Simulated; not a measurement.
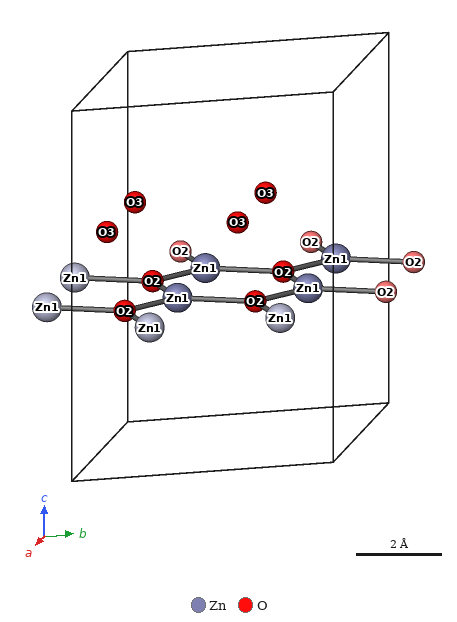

*The input geometry (ball-and-stick view of the 2 × 2 repeat of the cell, with the vacuum cut short, seen slightly off an axis; neighbours outside the cell are drawn fainter; atoms are numbered from 1 in the order of the input). An atom can appear more than once, as a periodic image.*

## ZnO2: single-point calculation (part 1 of 2)

The run: single-point calculation of ZnO2 (slab, 3 atoms in the cell). Method and program: DFT PBE+D3(BJ), scalar-relativistic, plane waves, PAW, PAW set soft_1, spin-polarised.

Figures and captions count atoms from 1; the log counts them from 0 in places.

**Input file**
```yaml
crystal:
  lattice:
    - [3.2718507662, 0.0, 0.0]
    - [-1.6359253831, 2.8335058809, 0.0]
    - [0.0, 0.0, 17.0]
  atoms:
    - { symbol: Zn, position: [0.3333333333, 0.6666666667, 0.2352941176] }
    - { symbol: O, position: [0.6666666667, 0.3333333333, 0.2352941176] }
    - { symbol: O, position: [0.7777777778, 0.2222222222, 0.3547058824], spin: 2.0 }
basis:
  ecutwfc: 420
kpoints:
  mp_grid: { grid: [9, 9, 1] }
hamiltonian:
  xc: pbe
  pseudopotentials: { kind: paw, paw: { folder: soft_1 } }
  dispersion: d3bj
scf:
  occupations: { method: gaussian, width: 0.05 }
output:
  forces: true
  eigenvalues: true
  populations: true
  write_density: true
  write_potential: true
  elf: true
  volumetric_format: npy
magnetization:
  spin_polarized: true
efield:
  axis: 3
  dipole_correction: true
  ramp_width: 0.04
```

Machine: 1 thread of Arm Neoverse V2, 24 GiB of memory available, shared host.

Run as:
```bash
dft run input.yaml --threads 1 --pin off --max-ram 3072MiB --backend cpu --events-out ev --progress --plain --runs-dir out
```

**What the program printed**
```
Engine: dft, aarch64-unknown-linux-gnu
Pseudopotentials: kind: paw
Pseudopotential: Zn, paw, valence charge 12, recommended cutoff 420 eV (normal), [file]
Pseudopotential: O, paw, valence charge 6, recommended cutoff 420 eV (normal), [file]
Functional definition: PBE
  parameter kappa = 0.804
  parameter beta = 0.06672455060314922
  exchange = pbe_x(kappa = kappa, mu = beta*pi^2/3)
  correlation = pbe_c(beta = beta)
Crystal: 3 atoms, lattice volume = 157.604 Å³
Basis set: ecut = 420 eV, 3153 PW (Γ), exchange–correlation on 48×48×240 points (8 copies of the dense FFT grid, shifted against one another)
Bands: 17, of which v1, the nominal top of the filled ones, is band 12 counted from 1 (11 counted from 0)
Symmetry: 2 space group operations
k-points: 25 of 81 (time reversal used)
Non-local potential: Zn, projectors of the file, l = 0: 2, l = 1: 2, l = 2: 3, l = 3: 1
Non-local potential: O, projectors of the file, l = 0: 2, l = 1: 2, l = 2: 1
PAW form: soft (Blöchl's): semilocal exchange-correlation on the pseudo side does not see the compensation charge
PAW one-centre angular grid: Zn, 590 points (default); XC on 64 Gauss nodes
PAW one-centre angular grid: O, 110 points (default); XC on 64 Gauss nodes
Initial density: superposition of atomic densities (neutral atoms: chi_scale 0, normalization atom)
Starting moments: Σ|m| = 2 μB on 1 of 3 sites
Initial wavefunctions: pseudopotential atomic-orbital guess
Functional: x = pbe(κ = 0.804, μ = 0.2195149727645171), c = pbe(β = 0.06672455060314922)
SCF iter   1: F=—  HF=-4450.527452 eV  |F-HF|=—  |Δ(HF+E_count)|=         —  Δρ=3.52e-2 (↑3.52e-2 ↓2.86e-2)  dr2=6.46e0  dr2_m=1.36e-1  M=2.000 μB ∫|m|=2.024 μB  β_m=0.30  ethr=3.10e-3  p=-0.000 e·Å  D=-5.00e-6 V/Å  ΔV_dip=0.00 eV  dr2_dipole=4.07e-2  V_vac-E_F(+/−)=7.59/7.59 eV  ⟨swp⟩=6.4  Hψ=5243  notcnv=0
efield: sawtooth ramp at fractional position 0.7750 (placed from the atoms, in the widest stretch of the axis that holds none; the zero of the levels goes with the place), width 0.0400; the density the first Hamiltonian is built on has a dipole p = -0.000 e·Å; the dipole correction subtracts the counter field D = -5.00e-6 V/Å, which shifts the + side's vacuum level by +0.00 eV against the − side's; the planar-averaged density in the ramp window peaks in size at 5.8e-6 e/Å³
preconditioner: auto → none  [insulator: Δε(μ)=0.054 eV  Ē_g=12.339 eV  σ=0.050 eV  W_gap=0.54  n_scr=10 (ndim 8)  ℏωp=14.5 eV  f_vac=0.690  D(μ)=1.28/eV (n_scr^D=6)  ε∞_Penn≈2.4]
SCF iter   2: F=—  HF=-4449.019724 eV  |F-HF|=—  |Δ(HF+E_count)|=    1.51e0  Δρ=2.40e-2 (↑9.31e-3 ↓2.40e-2)  dr2=1.46e0  dr2_m=2.16e-1  M=1.945 μB ∫|m|=1.981 μB  β_m=0.30  ethr=3.10e-3  p=-0.080 e·Å  D=-9.18e-2 V/Å  ΔV_dip=1.56 eV  dr2_dipole=1.95e-1  V_vac-E_F(+/−)=7.36/5.80 eV  ⟨swp⟩=3.1  Hψ=2256  notcnv=0  defer=33  κ⁻¹=1.0e0(r=1)
SCF iter   3: F=—  HF=-4449.067775 eV  |F-HF|=—  |Δ(HF+E_count)|=   4.81e-2  Δρ=1.35e-2 (↑8.96e-3 ↓1.35e-2)  dr2=1.06e0  dr2_m=3.39e-2  M=2.000 μB ∫|m|=2.051 μB  β_m=1.00  ethr=3.10e-3  p=-0.214 e·Å  D=-2.46e-1 V/Å  ΔV_dip=4.18 eV  dr2_dipole=1.14e-1  V_vac-E_F(+/−)=7.67/3.49 eV  ⟨swp⟩=3.3  Hψ=1856  notcnv=0  defer=29  κ⁻¹=2.0e-1(r=2)
SCF iter   4: F=—  HF=-4448.916761 eV  |F-HF|=—  |Δ(HF+E_count)|=   1.51e-1  Δρ=6.54e-3 (↑6.54e-3 ↓5.97e-3)  dr2=1.25e-1  dr2_m=1.44e-2  M=2.000 μB ∫|m|=2.051 μB  β_m=0.30  ethr=3.10e-3  p=-0.160 e·Å  D=-1.83e-1 V/Å  ΔV_dip=3.12 eV  dr2_dipole=3.37e-3  V_vac-E_F(+/−)=7.60/4.48 eV  ⟨swp⟩=2.0  Hψ=1384  notcnv=0  defer=32  κ⁻¹=1.6e-3(r=3)
SCF iter   5: F=—  HF=-4448.930511 eV  |F-HF|=—  |Δ(HF+E_count)|=   1.37e-2  Δρ=8.14e-3 (↑2.11e-3 ↓8.14e-3)  dr2=1.14e-1  dr2_m=3.29e-2  M=2.000 μB ∫|m|=2.052 μB  β_m=0.30  ethr=5.20e-4  p=-0.144 e·Å  D=-1.65e-1 V/Å  ΔV_dip=2.81 eV  dr2_dipole=1.34e-2  V_vac-E_F(+/−)=7.57/4.76 eV  ⟨swp⟩=3.5  Hψ=1993  notcnv=0  defer=29  κ⁻¹=4.3e-4(r=4)
SCF iter   6: F=—  HF=-4448.925372 eV  |F-HF|=—  |Δ(HF+E_count)|=   5.14e-3  Δρ=2.44e-3 (↑2.00e-3 ↓2.44e-3)  dr2=1.27e-3  dr2_m=6.74e-3  M=2.000 μB ∫|m|=2.055 μB  β_m=1.00  ethr=4.75e-4  p=-0.163 e·Å  D=-1.87e-1 V/Å  ΔV_dip=3.18 eV  dr2_dipole=1.22e-4  V_vac-E_F(+/−)=7.62/4.44 eV  ⟨swp⟩=2.2  Hψ=1225  notcnv=0  defer=29  κ⁻¹=1.5e-4(r=5)
SCF iter   7: F=—  HF=-4448.930817 eV  |F-HF|=—  |Δ(HF+E_count)|=   5.44e-3  Δρ=9.63e-4 (↑3.72e-4 ↓9.63e-4)  dr2=1.30e-3  dr2_m=4.11e-4  M=2.000 μB ∫|m|=2.060 μB  β_m=0.30  ethr=5.31e-6  p=-0.167 e·Å  D=-1.91e-1 V/Å  ΔV_dip=3.25 eV  dr2_dipole=1.53e-4  V_vac-E_F(+/−)=7.64/4.39 eV  ⟨swp⟩=2.0  Hψ=1829  notcnv=0  defer=27  κ⁻¹=1.9e-5(r=6)
SCF iter   8: F=—  HF=-4448.932106 eV  |F-HF|=—  |Δ(HF+E_count)|=   1.29e-3  Δρ=7.74e-4 (↑3.55e-4 ↓7.74e-4)  dr2=4.07e-4  dr2_m=2.69e-4  M=2.000 μB ∫|m|=2.061 μB  β_m=1.00  ethr=5.31e-6  p=-0.169 e·Å  D=-1.94e-1 V/Å  ΔV_dip=3.29 eV  dr2_dipole=6.20e-6  V_vac-E_F(+/−)=7.65/4.35 eV  ⟨swp⟩=1.3  Hψ=837  notcnv=0  defer=27  κ⁻¹=8.1e-7(r=7)
SCF iter   9: F=—  HF=-4448.932823 eV  |F-HF|=—  |Δ(HF+E_count)|=   7.17e-4  Δρ=3.54e-4 (↑1.77e-4 ↓3.54e-4)  dr2=1.33e-4  dr2_m=6.09e-5  M=2.000 μB ∫|m|=2.063 μB  β_m=1.00  ethr=1.70e-6  p=-0.170 e·Å  D=-1.95e-1 V/Å  ΔV_dip=3.32 eV  dr2_dipole=5.41e-6  V_vac-E_F(+/−)=7.64/4.32 eV  ⟨swp⟩=2.4  Hψ=1389  notcnv=0  defer=27  κ⁻¹=2.1e-7(r=8)
SCF iter  10: F=—  HF=-4448.933284 eV  |F-HF|=—  |Δ(HF+E_count)|=   4.61e-4  Δρ=1.69e-4 (↑1.26e-4 ↓1.69e-4)  dr2=9.76e-6  dr2_m=2.94e-5  M=2.000 μB ∫|m|=2.063 μB  β_m=1.20  ethr=5.52e-7  p=-0.170 e·Å  D=-1.95e-1 V/Å  ΔV_dip=3.31 eV  dr2_dipole=8.29e-7  V_vac-E_F(+/−)=7.63/4.32 eV  ⟨swp⟩=2.5  Hψ=1416  notcnv=0  defer=27
Mixer restart at iter 10: flushing history
spin-set hold released at iteration 10 (settled: charge residual and site-moment steps within their bounds): the magnetisation degrees of freedom join the quasi-Newton model from the next iteration; the mixer history was flushed
SCF iter  11: F=—  HF=-4448.933550 eV  |F-HF|=—  |Δ(HF+E_count)|=   2.67e-4  Δρ=3.18e-4 (↑3.77e-5 ↓3.18e-4)  dr2=7.14e-5  dr2_m=3.07e-5  M=2.000 μB ∫|m|=2.064 μB  β_m=1.20  ethr=4.07e-8  p=-0.169 e·Å  D=-1.94e-1 V/Å  ΔV_dip=3.30 eV  dr2_dipole=2.22e-6  V_vac-E_F(+/−)=7.63/4.33 eV  ⟨swp⟩=2.0  Hψ=1433  notcnv=0  defer=27  κ⁻¹=1.0e0(r=1)
density mixer auto → broyden: no gap read (density of states about μ 0.89 of a free-electron gas's, 10 screened modes)
SCF iter  12: F=—  HF=-4448.933580 eV  |F-HF|=—  |Δ(HF+E_count)|=   2.98e-5  Δρ=3.21e-4 (↑4.77e-5 ↓3.21e-4)  dr2=6.98e-5  dr2_m=2.84e-5  M=2.000 μB ∫|m|=2.064 μB  β_m=1.20  ethr=4.07e-8  p=-0.169 e·Å  D=-1.94e-1 V/Å  ΔV_dip=3.31 eV  dr2_dipole=1.17e-6  V_vac-E_F(+/−)=7.63/4.33 eV  ⟨swp⟩=1.0  Hψ=823  notcnv=0  defer=27  κ⁻¹=1.5e-2(r=2)
SCF iter  13: F=—  HF=-4448.933523 eV  |F-HF|=—  |Δ(HF+E_count)|=   5.73e-5  Δρ=3.12e-4 (↑3.18e-5 ↓3.12e-4)  dr2=5.81e-5  dr2_m=3.00e-5  M=2.000 μB ∫|m|=2.064 μB  β_m=1.20  ethr=4.07e-8  p=-0.169 e·Å  D=-1.94e-1 V/Å  ΔV_dip=3.31 eV  dr2_dipole=7.39e-7  V_vac-E_F(+/−)=7.63/4.33 eV  ⟨swp⟩=1.9  Hψ=980  notcnv=0  defer=27  κ⁻¹=1.2e-3(r=3)
SCF iter  14: F=—  HF=-4448.933672 eV  |F-HF|=—  |Δ(HF+E_count)|=   1.49e-4  Δρ=2.61e-4 (↑3.24e-5 ↓2.61e-4)  dr2=4.80e-5  dr2_m=2.03e-5  M=2.000 μB ∫|m|=2.064 μB  β_m=1.20  ethr=4.07e-8  p=-0.169 e·Å  D=-1.94e-1 V/Å  ΔV_dip=3.30 eV  dr2_dipole=1.53e-6  V_vac-E_F(+/−)=7.63/4.33 eV  ⟨swp⟩=2.0  Hψ=1392  notcnv=0  defer=27  κ⁻¹=1.0e-3(r=4)
SCF iter  15: F=—  HF=-4448.934065 eV  |F-HF|=—  |Δ(HF+E_count)|=   3.93e-4  Δρ=4.91e-5 (↑1.14e-5 ↓4.91e-5)  dr2=1.20e-6  dr2_m=9.39e-7  M=2.000 μB ∫|m|=2.064 μB  β_m=1.20  ethr=4.07e-8  p=-0.169 e·Å  D=-1.94e-1 V/Å  ΔV_dip=3.31 eV  dr2_dipole=2.35e-8  V_vac-E_F(+/−)=7.62/4.31 eV  ⟨swp⟩=2.9  Hψ=1567  notcnv=0  defer=27  κ⁻¹=4.4e-4(r=5)
SCF iter  16: F=—  HF=-4448.934116 eV  |F-HF|=—  |Δ(HF+E_count)|=   5.10e-5  Δρ=2.62e-5 (↑5.36e-6 ↓2.62e-5)  dr2=3.30e-7  dr2_m=2.38e-7  M=2.000 μB ∫|m|=2.064 μB  β_m=1.20  ethr=5.01e-9  p=-0.169 e·Å  D=-1.94e-1 V/Å  ΔV_dip=3.31 eV  dr2_dipole=7.08e-10  V_vac-E_F(+/−)=7.62/4.31 eV  ⟨swp⟩=2.9  Hψ=1526  notcnv=0  defer=27  κ⁻¹=2.3e-4(r=6)
SCF iter  17: F=—  HF=-4448.934131 eV  |F-HF|=—  |Δ(HF+E_count)|=   1.53e-5  Δρ=1.02e-5 (↑3.34e-6 ↓1.02e-5)  dr2=5.67e-8  dr2_m=3.12e-8  M=2.000 μB ∫|m|=2.065 μB  β_m=1.20  ethr=4.17e-10  p=-0.169 e·Å  D=-1.94e-1 V/Å  ΔV_dip=3.31 eV  dr2_dipole=4.13e-11  V_vac-E_F(+/−)=7.62/4.31 eV  ⟨swp⟩=12.8  Hψ=7955  notcnv=0  κ⁻¹=5.6e-5(r=7)
SCF iter  18: F=—  HF=-4448.934132 eV  |F-HF|=—  |Δ(HF+E_count)|=   3.49e-7  Δρ=2.50e-6 (↑2.11e-6 ↓2.50e-6)  dr2=8.68e-9  dr2_m=1.15e-9  M=2.000 μB ∫|m|=2.065 μB  β_m=1.20  ethr=2.36e-10  p=-0.169 e·Å  D=-1.94e-1 V/Å  ΔV_dip=3.31 eV  dr2_dipole=3.47e-10  V_vac-E_F(+/−)=7.61/4.31 eV  ⟨swp⟩=11.1  Hψ=6671  notcnv=0  κ⁻¹=1.8e-5(r=8)
SCF iter  19: F=-4448.934132 eV  HF=-4448.934132 eV  |F-HF|=1.21e-7  |Δ(HF+E_count)|=   4.91e-7  Δρ=2.61e-6 (↑8.30e-7 ↓2.61e-6)  dr2=4.36e-9  dr2_m=2.99e-9  M=2.000 μB ∫|m|=2.064 μB  ethr=3.62e-11  p=-0.169 e·Å  D=-1.94e-1 V/Å  ΔV_dip=3.30 eV  dr2_dipole=9.54e-11  V_vac-E_F(+/−)=7.61/4.31 eV  ⟨swp⟩=9.4  Hψ=5927  notcnv=0
SCF 1 converged in 19 iterations: F = -4448.934132 eV  dr2 = 4.36e-9
  greatest PAW one-centre occupation: 0.989 electrons in one spin orbital (limit 2), on the Zn atom at site 0 (counted from 0), in its partial waves of l = 2
```

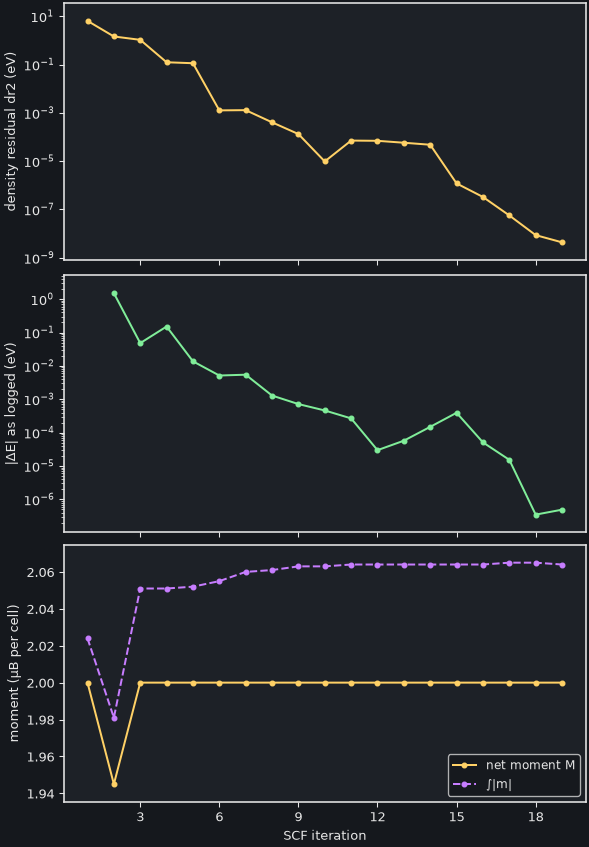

*Convergence of the self-consistent field: density residual dr2, size of the energy change and magnetic moment against the SCF iteration.*

The residual comes down, with one marked jump up, by a factor of about 7, at step 11. The net moment stays at 2.0 μB per cell.
